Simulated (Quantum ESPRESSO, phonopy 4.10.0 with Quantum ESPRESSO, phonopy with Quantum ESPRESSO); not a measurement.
# C, 2 layers: phonons by finite displacements

How does C, 2 layers vibrate?

Main program and level: Quantum ESPRESSO 7.5; DFT LDA, plane waves, GBRV ultrasoft pseudopotentials (first level).

## (1) The starting structure

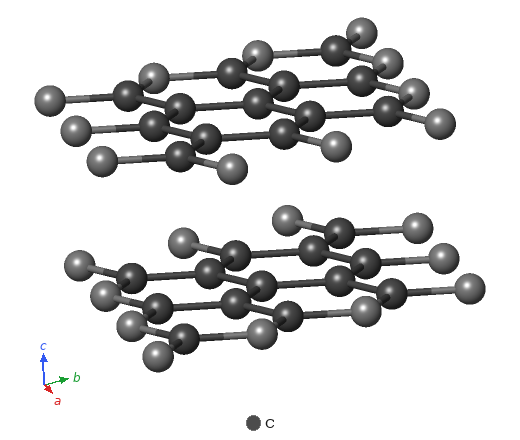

The cell as given, slightly off an axis (carbon dark grey). 2×2×1 cells are drawn. Some periodic images of atoms are drawn too.

The cell holds 4 atoms: 4 C. Cell: a = 2.460 Å, b = 2.460 Å, c = 18.350 Å, α = 90.0°, β = 90.0°, γ = 120.0°. Vacuum lies along c.

Coordinates:

```
CELL_PARAMETERS angstrom
1.23000 -2.13042 0.00000
1.23000 2.13042 0.00000
0.00000 0.00000 18.35000
ATOMIC_POSITIONS crystal
C 0.00000 0.00000 0.40872
C 0.33333 0.66667 0.40872
C 0.00000 0.00000 0.59128
C 0.66667 0.33333 0.59128
```

## (2) The level's own cell, Quantum ESPRESSO LDA

A level has its own equilibrium cell, which is sought here; levels that aren't relaxed below take the first one's cell. Plane waves with GBRV ultrasoft potentials: the basis doesn't move with the atoms and converges with the cutoff.

File relax.py:

```python
import os
import numpy as np
from ase.io import read, write
from ase.calculators.espresso import Espresso, EspressoProfile
from ase.constraints import FixSymmetry
from ase.optimize import BFGS
from ase.filters import FrechetCellFilter

def calculator(label):
    return Espresso(profile=EspressoProfile(command='mpirun -n 8 pw.x -nk 8', pseudo_dir=os.path.abspath('pseudo')), directory=label,
                    pseudopotentials={'C': 'C.upf'}, kpts=(15, 15, 1),
                    input_data=dict(ecutwfc=61.0, ecutrho=366.0, occupations='smearing', smearing='fd', degauss=0.00735, conv_thr=1e-10,
                                    mixing_beta=0.7, electron_maxstep=200, tprnfor=True, tstress=True))

atoms = read('POSCAR')
atoms.set_constraint(FixSymmetry(atoms, symprec=1e-3))
atoms.calc = calculator('relax')
opt = BFGS(FrechetCellFilter(atoms, mask=[1, 1, 0, 0, 0, 1]), trajectory='relax.traj')
if not opt.run(fmax=0.002, steps=80):
    raise RuntimeError('relaxation not converged')
print('cell', atoms.cell.cellpar().round(4), 'volume per atom', round(atoms.get_volume() / len(atoms), 4))
```

File POSCAR:

```
C 
 1.0000000000000000
     1.2300000000000000   -2.1304224933097191    0.0000000000000000
     1.2300000000000000    2.1304224933097191    0.0000000000000000
     0.0000000000000000    0.0000000000000000   18.3500000000000014
 C  
   4
Direct
 -0.0000000000000000  0.0000000000000000  0.4087193460490463
  0.3333333333333333  0.6666666666666666  0.4087193460490463
 -0.0000000000000000  0.0000000000000000  0.5912806539509536
  0.6666666666666667  0.3333333333333334  0.5912806539509536
```

On the command line:

```sh
$ python relax.py
```

Log:

```text
[banners, grids, parts of the stress and lines that vanish by symmetry left out]
[clock times left out]
Step          Energy          fmax
BFGS:    0     -627.344323        0.440655
BFGS:    1     -627.349102        0.334106
BFGS:    2     -627.355357        0.011130
BFGS:    3     -627.355363        0.007840
[...]
BFGS:   11     -627.355633        0.003222
BFGS:   12     -627.355634        0.000105
cell [  2.4442   2.4442  18.35    90.      90.     120.    ] volume per atom 23.7343
```

The job ended after 82 s (8 MPI ranks of Intel Xeon at 2.60GHz (Ice Lake), shared host; 10 min of CPU time).

Relaxation path:

```csv
step,energy less that of the first step (eV),largest force (eV/Å),volume (Å³)
1,0.0000,0.0158,96.17
2,-0.0048,0.0100,95.87
3,-0.0110,0.0111,94.93
4,-0.0110,0.0078,94.94
5,-0.0110,0.0055,94.94
6,-0.0111,0.0095,94.95
7,-0.0111,0.0150,94.95
8,-0.0111,0.0221,94.94
9,-0.0112,0.0283,94.94
10,-0.0112,0.0269,94.94
11,-0.0113,0.0147,94.93
12,-0.0113,0.0032,94.94
13,-0.0113,0.0001,94.94
```

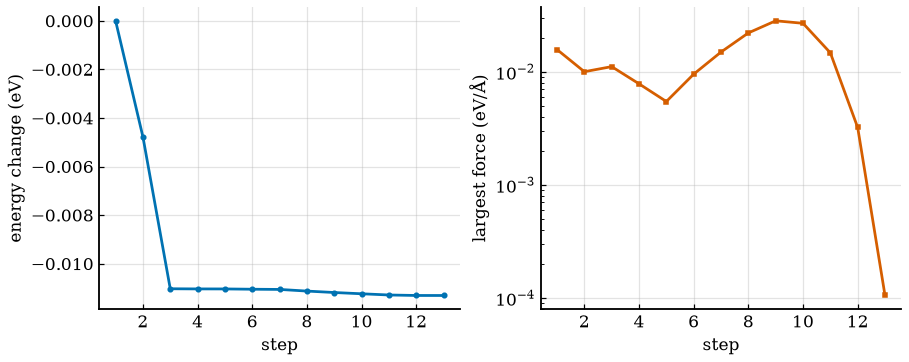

Energy and largest force along the relaxation.

```csv
cell as run,before,after,change
a (Å),2.460,2.444,-0.6 %
b (Å),2.460,2.444,-0.6 %
```

The atoms that moved most (Å, along periodic axes as changes of fractional coordinates times the final cell, across vacuum about the mean position):

```csv
atom,dx,dy,dz,length
C1,0.000,0.000,0.018,0.018
C3,0.000,0.000,-0.018,0.018
C4,0.000,0.000,-0.018,0.018
C2,0.000,0.000,0.018,0.018
```

The relaxed structure:

```
CELL_PARAMETERS angstrom
1.22209 -2.11673 0.00000
1.22209 2.11673 0.00000
0.00000 0.00000 18.35000
ATOMIC_POSITIONS crystal
C 0.00000 0.00000 0.40972
C 0.33333 0.66667 0.40968
C 0.00000 0.00000 0.59028
C 0.66667 0.33333 0.59032
```

Worked out from the results:

| Quantity | Value |
| --- | --- |
| area per atom | 1.293 Å² |

The cutoff is raised for this step, since the stress converges more slowly than the forces and a low one would shrink the cell.

## (3) Forces on displaced supercells, Quantum ESPRESSO LDA (own cell)

Moving one atom of a 3×3×1 supercell by 0.02 Å and reading all forces gives a row of force constants; symmetry keeps the number of cells small. In this tall cell the chosen directions point almost along c, so the in-plane shifts are only some thousandths of an Å and the in-plane and shear modes carry more noise.

File forces.py:

```python
import os
import numpy as np
from ase.io import read, write
from ase.calculators.espresso import Espresso, EspressoProfile
from glob import glob

def calculator(label):
    return Espresso(profile=EspressoProfile(command='mpirun -n 8 pw.x', pseudo_dir=os.path.abspath('pseudo')), directory=label,
                    pseudopotentials={'C': 'C.upf'}, kpts=(4, 4, 1),
                    input_data=dict(ecutwfc=45.0, ecutrho=270.0, occupations='smearing', smearing='fd', degauss=0.00735, conv_thr=1e-10,
                                    mixing_beta=0.7, electron_maxstep=200, tprnfor=True, tstress=False))

forces = []
for name in sorted(glob('POSCAR-*')):
    atoms = read(name, format='vasp')
    atoms.calc = calculator(name.replace('POSCAR', 'disp'))
    forces.append(atoms.get_forces())
    print(name, 'energy', round(atoms.get_potential_energy(), 6), 'eV  largest force', round(float(abs(forces[-1]).max()), 5), 'eV/A', flush=True)
np.save('forces.npy', np.array(forces))
```

File POSCAR:

```
C 
 1.0000000000000000
     1.2220937846381761   -2.1167285266074587    0.0000000000000000
     1.2220937846381761    2.1167285266074587    0.0000000000000000
     0.0000000000000000    0.0000000000000000   18.3499999999999979
 C  
   4
Direct
 -0.0000000000000000  0.0000000000000000  0.4097194000000000
  0.3333333333333333  0.6666666666666666  0.4096822000000000
 -0.0000000000000000  0.0000000000000000  0.5902806000000000
  0.6666666666666666  0.3333333333333333  0.5903178000000000
```

File displace.py:

```python
import phonopy
from phonopy.interface.calculator import read_crystal_structure, write_supercells_with_displacements

cell, info = read_crystal_structure('POSCAR', interface_mode='vasp')
ph = phonopy.Phonopy(cell, supercell_matrix=[3, 3, 1], primitive_matrix='P')
ph.generate_displacements(distance=0.02)
write_supercells_with_displacements('vasp', ph.supercell, ph.supercells_with_displacements)
ph.save('phonopy_disp.yaml')
print(len(ph.supercells_with_displacements), 'displaced supercells of', len(ph.supercell), 'atoms')
```

On the command line:

```sh
$ python displace.py
$ python forces.py
```

Log:

```text
POSCAR-001 energy -5646.098816 eV  largest force 0.41576 eV/A
POSCAR-002 energy -5646.098636 eV  largest force 0.41101 eV/A
POSCAR-003 energy -5646.098746 eV  largest force 0.41145 eV/A
POSCAR-004 energy -5646.098784 eV  largest force 0.41617 eV/A
```

The job ended after 6.5 min (8 MPI ranks).

The largest force component is 0.42 eV/Å. The forces are taken at 45 Ry, well under the cutoff of the relaxation, so they carry a larger basis error.

## (4) Force constants by phonopy, Quantum ESPRESSO LDA (own cell)

Forces over shifts give the constants, symmetry fills in the rest, and the drift of the forces is removed so that the acoustic modes vanish at Γ. Only wavevectors that fit the supercell are exact.

File phonons.py:

```python
import numpy as np
import phonopy

ph = phonopy.load('phonopy_disp.yaml', produce_fc=False, is_nac=False)
f = np.load('forces.npy')
ph.forces = f - f.mean(axis=1, keepdims=True)
ph.produce_force_constants()
ph.symmetrize_force_constants()
ph.run_mesh([3, 3, 1], is_gamma_center=True)
for q, w, x in zip(ph.mesh.qpoints, ph.mesh.weights, ph.mesh.frequencies):
    print('q', np.round(q, 4), 'weight', w, 'THz', np.round(x, 3))
ph.run_mesh([15, 15, 1], is_gamma_center=True)
ph.run_thermal_properties(temperatures=[100, 300], cutoff_frequency=0.05)
for t, F, S, C in zip(*ph.thermal_properties.thermal_properties):
    print(f'T {t:.0f} K  F {F:.3f} kJ/mol  S {S:.3f} J/K/mol  Cv {C:.3f} J/K/mol')
```

On the command line:

```sh
$ python phonons.py
```

Log:

```text
q [0. 0. 0.] weight 1 THz [-0.    -0.     0.     0.792  0.792  2.435 26.771 26.852 47.34  47.34
 47.381 47.381]
q [0.3333 0.     0.    ] weight 6 THz [ 8.151  8.426 16.683 16.691 23.316 23.388 30.519 30.585 44.063 44.069
 46.933 46.976]
q [0.3333 0.3333 0.    ] weight 2 THz [16.112 16.121 16.121 16.121 30.056 30.056 37.119 37.119 37.169 37.192
 39.853 39.853]
T 100 K  F 66.662 kJ/mol  S 4.236 J/K/mol  Cv 6.862 J/K/mol
T 300 K  F 64.036 kJ/mol  S 23.482 J/K/mol  Cv 33.855 J/K/mol
```

Numbers from this step:

```
share of modes beyond 3i cm⁻¹ on the dense interpolated mesh       : 0.0034
lowest frequency on the path                                       : -23.15 cm⁻¹
highest optical zone-centre mode (no LO-TO term)                   : 1580 cm⁻¹
lowest optical zone-centre mode                                    : 26.41 cm⁻¹
lowest mode on the q mesh (acoustic ones at the zone centre apart) : 26.41 cm⁻¹
```

No LO-TO term; unit eigenvectors of the mass-weighted matrix. Modes at Γ:

```csv
mode,frequency (cm⁻¹)
1,0.0
2,0.0
3,0.0
4,26.4
5,26.4
6,81.2
7,893.0
8,895.7
9,1579.1
10,1579.1
11,1580.5
12,1580.5
```

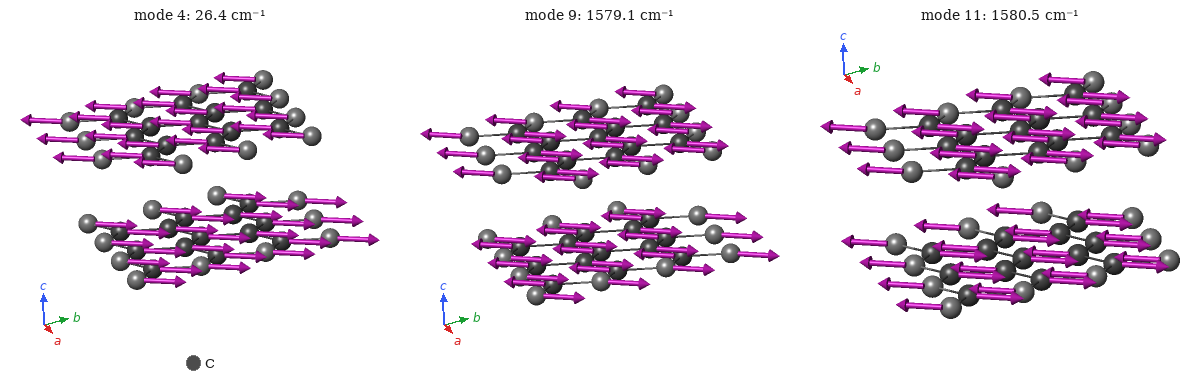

Displacement patterns of modes 4, 9 and 11 at Γ; arrows are exaggerated. 2×2×1 cells are drawn. Some periodic images of atoms are drawn too.

Frequencies (cm⁻¹) at each irreducible wavevector; negative means imaginary. Frequencies by wavevector:

```csv
q (fractions),star,mode 1,mode 2,mode 3,mode 4,mode 10,mode 11,mode 12
0 0 0,1,0,0,0,26.41,1579,1580,1580
0.3333 0 0,6,271.9,281.1,556.5,556.7,1470,1566,1567
0.3333 0.3333 0,2,537.4,537.7,537.7,537.8,1241,1329,1329
```

Phonopy, no LO-TO term. The phonon branches at the labelled points (cm⁻¹):

```csv
point,branch 1,branch 2,branch 3,branch 4,branch 9,branch 10,branch 11,branch 12
Γ,0,0,0,26,1579,1579,1580,1580
M,465,469,640,643,1377,1378,1395,1395
K,537,538,538,538,1240,1241,1329,1329
Γ,0,0,0,26,1579,1579,1580,1580
```

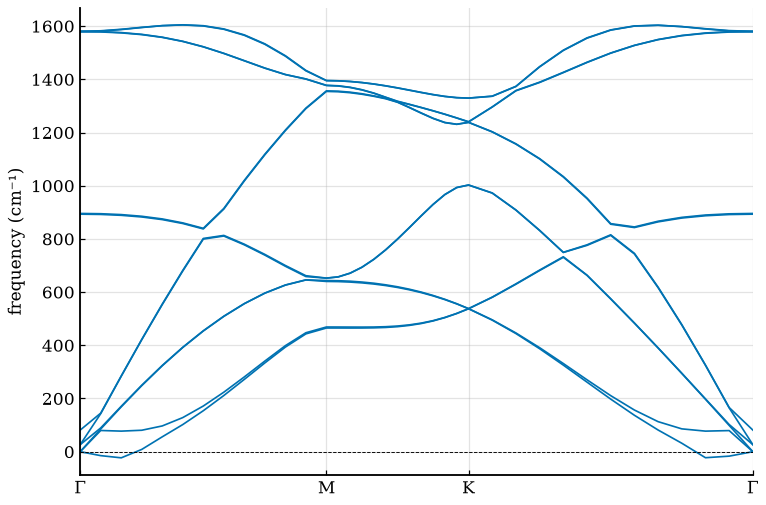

Phonon branches along the path.

The thermal lines of the log leave the imaginary modes out and are not taken as results.

The lowest mode on the 3×3×1 mesh, acoustic ones at Γ apart, lies at 26 cm⁻¹. The 3 lowest optical modes, in which whole layers slide or breathe, lie at 26 and 81 cm⁻¹. Between the solved points the interpolation dips to 23i cm⁻¹, which a larger supercell would have to confirm.

## (5) Relaxing the cell, Quantum ESPRESSO PBEsol

A level has its own equilibrium cell, which is sought here; levels that aren't relaxed below take the first one's cell. Plane waves with GBRV ultrasoft potentials: the basis doesn't move with the atoms and converges with the cutoff.

The potential files change with the level, under the same file names as before.

This step: DFT PBEsol, plane waves, GBRV ultrasoft pseudopotentials (Quantum ESPRESSO 7.5).

relax.py is that of step 2.

POSCAR is that of step 3.

On the command line:

```sh
$ python relax.py
```

Log:

```text
[banners, grids, parts of the stress and lines that vanish by symmetry left out]
[clock times left out]
Step          Energy          fmax
BFGS:    0     -624.503291        0.425507
BFGS:    1     -624.507903        0.318320
BFGS:    2     -624.514012        0.027648
BFGS:    3     -624.514059        0.027322
[...]
BFGS:    8     -624.520378        0.028461
BFGS:    9     -624.520464        0.001630
cell [  2.4593   2.4593  18.35    90.      90.     120.    ] volume per atom 24.0291
```

Wall time 75 s (8 MPI ranks).

Step by step:

```csv
step,energy less that of the first step (eV),largest force (eV/Å),volume (Å³)
1,0.0000,0.0279,94.94
2,-0.0046,0.0276,95.23
3,-0.0107,0.0276,96.10
4,-0.0108,0.0273,96.11
5,-0.0115,0.0274,96.28
6,-0.0125,0.0266,96.40
7,-0.0144,0.0226,96.46
8,-0.0163,0.0148,96.37
9,-0.0171,0.0062,96.19
10,-0.0172,0.0016,96.12
```

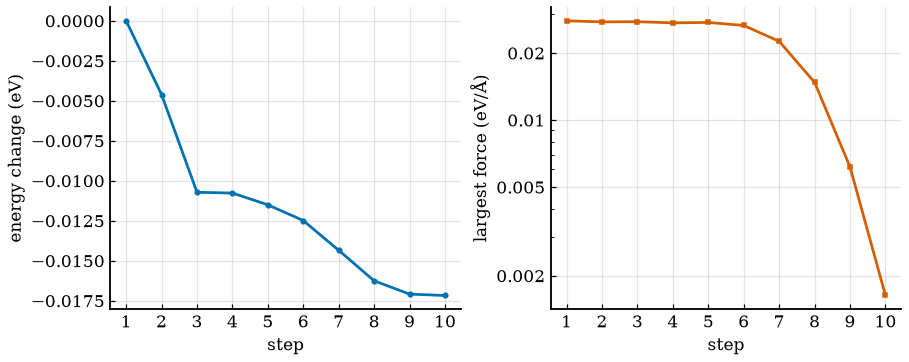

Energy and largest force along the relaxation.

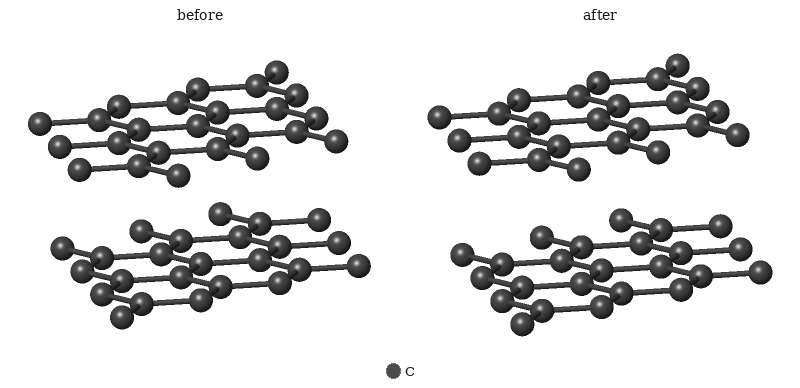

The structure before and after the relaxation, drawn at the same scale.

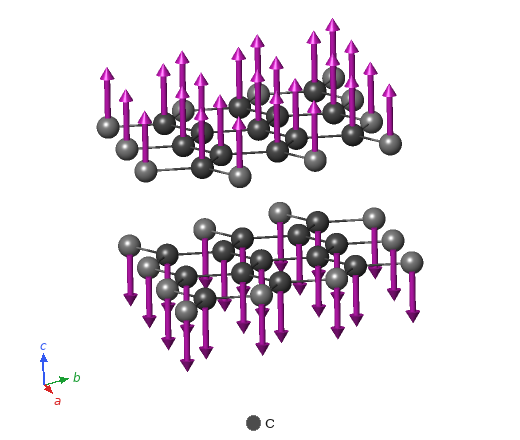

Displacements in the relaxation, exaggerated, measured against the changing cell; the longest in the cell stands for 0.16 Å. 2×2×1 cells are drawn. Some periodic images of atoms are drawn too.

```csv
cell as run,before,after,change
a (Å),2.444,2.459,+0.6 %
b (Å),2.444,2.459,+0.6 %
```

The atoms that moved most (Å, along periodic axes as changes of fractional coordinates times the final cell, across vacuum about the mean position):

```csv
atom,dx,dy,dz,length
C1,0.000,0.000,-0.155,0.155
C3,0.000,0.000,0.155,0.155
C4,0.000,0.000,0.155,0.155
C2,0.000,0.000,-0.155,0.155
```

Final coordinates:

```xyz
4
Lattice="1.2297 -2.1298 0.0000 1.2297 2.1298 0.0000 0.0000 0.0000 18.3500" Properties=species:S:1:pos:R:3
C     0.0000    0.0000    7.3629
C     1.2297    0.7099    7.3626
C     0.0000    0.0000   10.9871
C     1.2297   -0.7099   10.9874
```

Numbers from this step:

* area per atom: 1.309 Å²

The cutoff is raised for this step, since the stress converges more slowly than the forces and a low one would shrink the cell.

## (6) Forces on displaced supercells, Quantum ESPRESSO PBEsol (own cell)

In this tall cell the chosen directions point almost along c, so the in-plane shifts are only some thousandths of an Å and the in-plane and shear modes carry more noise.

forces.py is that of step 3.

File POSCAR:

```
C 
 1.0000000000000000
     1.2296608052897431   -2.1298349908378960    0.0000000000000000
     1.2296608052897431    2.1298349908378960    0.0000000000000000
     0.0000000000000000    0.0000000000000000   18.3499999999999979
 C  
   4
Direct
 -0.0000000000000000  0.0000000000000000  0.4012499000000000
  0.3333333333333334  0.6666666666666667  0.4012315000000000
 -0.0000000000000000  0.0000000000000000  0.5987501000000000
  0.6666666666666666  0.3333333333333334  0.5987685000000000
```

displace.py is that of step 3.

On the command line:

```sh
$ python displace.py
$ python forces.py
```

Log:

```text
POSCAR-001 energy -5620.5814 eV  largest force 0.40649 eV/A
POSCAR-002 energy -5620.581361 eV  largest force 0.40181 eV/A
POSCAR-003 energy -5620.581387 eV  largest force 0.402 eV/A
POSCAR-004 energy -5620.581371 eV  largest force 0.40663 eV/A
```

Elapsed: 6.1 min, on 8 MPI ranks; 48 min of CPU time.

The largest force component is 0.41 eV/Å. The forces are taken at 45 Ry, well under the cutoff of the relaxation, so they carry a larger basis error.

## (7) From forces to phonons, Quantum ESPRESSO PBEsol (own cell)

phonons.py is that of step 4.

On the command line:

```sh
$ python phonons.py
```

Log:

```text
q [0. 0. 0.] weight 1 THz [-0.     0.     0.     0.504  0.504  1.149 26.259 26.291 46.187 46.187
 46.202 46.202]
q [0.3333 0.     0.    ] weight 6 THz [ 8.062  8.133 16.484 16.486 22.981 23.011 30.197 30.252 43.55  43.554
 46.419 46.439]
q [0.3333 0.3333 0.    ] weight 2 THz [15.885 15.904 15.904 15.919 29.673 29.673 36.69  36.69  36.712 36.75
 38.625 38.625]
T 100 K  F 65.626 kJ/mol  S 5.070 J/K/mol  Cv 7.166 J/K/mol
T 300 K  F 62.786 kJ/mol  S 24.769 J/K/mol  Cv 34.442 J/K/mol
```

Numbers from this step:

* lowest frequency on the path: -22.73 cm⁻¹
* highest optical zone-centre mode (no LO-TO term): 1541 cm⁻¹
* lowest optical zone-centre mode: 16.82 cm⁻¹
* lowest mode on the q mesh (acoustic ones at the zone centre apart): 16.82 cm⁻¹

No LO-TO term; unit eigenvectors of the mass-weighted matrix. Modes at Γ:

```csv
mode,frequency (cm⁻¹)
1,0.0
2,0.0
3,0.0
4,16.8
5,16.8
6,38.3
7,875.9
8,877.0
9,1540.6
10,1540.6
11,1541.1
12,1541.1
```

[end of part 1 of 2]

[Host names and launcher messages were left out of these logs when they were recorded.]

[Logs are printed without paths, hosts, clocks, repeated set-up lines and the standing remarks that a program may print on its own settings, such as how far it seeks lower states.]

[Hosts, paths, dates, database ids (printed as entryN), source tags and the programs' standing remarks are cut or masked in the printed files.]
